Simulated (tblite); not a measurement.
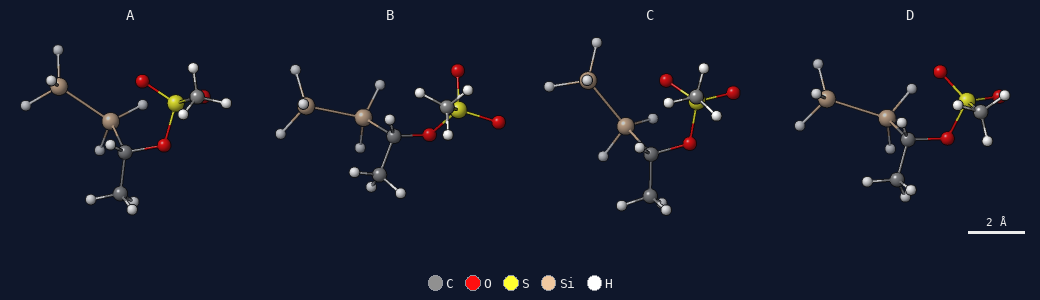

4 geometries from one relaxation of C$_{3}$H$_{12}$O$_{3}$SSi$_{2}$, in shuffled order. The picture is a ball-and-stick view, seen at a tilt.

The calculation used GFN2-xTB geometry optimisation, gas phase in tblite 0.8.0. 

Question: Order the frames from highest to lowest energy.

Answer: B, D, A, C. They are steps 0, 108, 195, 283, at +43.6 kcal/mol, +4.65 kcal/mol, +2.35 kcal/mol relative to the last. An O atom moves most after the best rigid fit: 1.89 Å. Largest moves by element: O 1.89 Å, H 1.83 Å, Si 1.24 Å, C 0.93 Å, S 0.84 Å. Some distances before and after: O–Si 4.013 → 2.469 Å, S–Si 3.908 → 3.179 Å, O–S 1.674 → 1.563 Å, O–S 1.524 → 1.422 Å. Bond angles that change, for instance: O–S–O 104.6° → 118.2°, O–S–C 115.8° → 103.8°, Si–Si–H 111.2° → 121.8°. Groups turn about C–Si by about 65°, C–O by about 60°, O–S by about 55°. Over 283 geometry steps the energy falls by 43.6 kcal/mol. The run took 5.8 s on 1 thread of Arm Neoverse N1, on a shared host.
